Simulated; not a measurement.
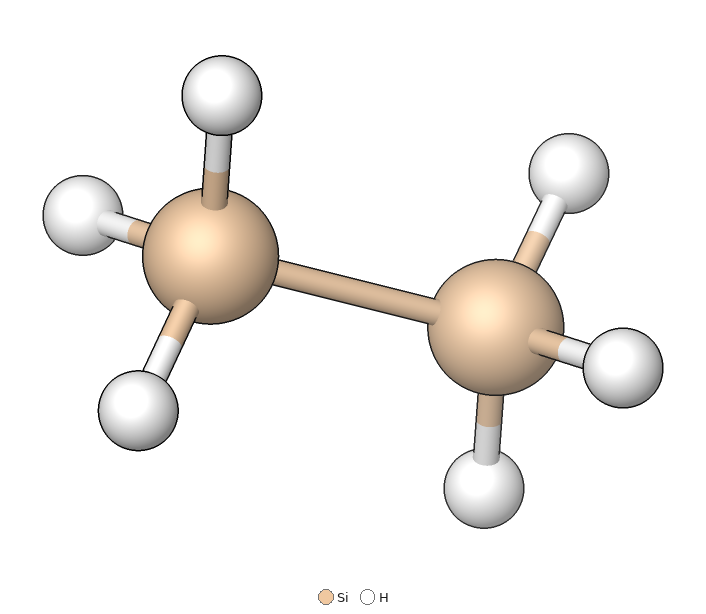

The computed structure is the end point of a PBE0-D4/def2-TZVP optimisation. Level of theory: RKS PBE-D4/def2-TZVPP.

What does the calculation give?

The species is Si2H6.
- dispersion correction: −12.5 kJ/mol

The PBE-D4/def2-TZVPP run behind this (8 atoms in its input) took 0.7 s on 4 threads of Arm Neoverse V1. The host was shared with other jobs. The program was a development build.
